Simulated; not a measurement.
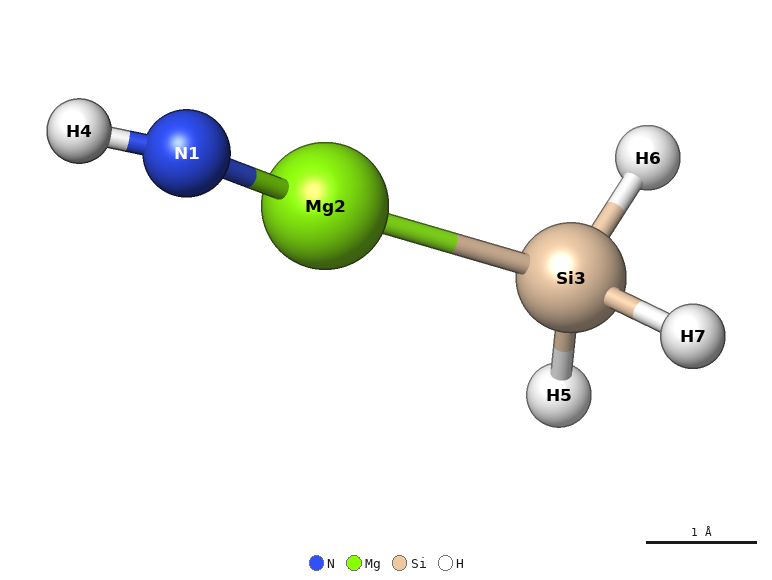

Orthographic view with a scale bar. The species has charge −1 and is a spin singlet. The computed structure is the end point of a PBE0-D4/def2-TZVPD optimisation. No frequency run is at hand to confirm it as a minimum.

Write Cartesian coordinates in Å in the frame of the picture: x to the right, y up, z towards the viewer, origin at the mean of the atomic positions.

```xyz
7
H4MgNSi
N   -2.29   0.76   1.66
Mg  -1.03   0.28   0.45
Si   1.22  -0.37  -0.74
H   -3.28   0.97   1.80
H    1.11  -1.45  -1.80
H    1.93   0.72  -1.50
H    2.34  -0.91   0.12
```

Run time: the PBE0-D4/def2-TZVPD relaxation behind this (7 atoms in its input) needed 73 s on 2 threads of Arm Neoverse V1. The host was shared with other jobs. The program was a development build.
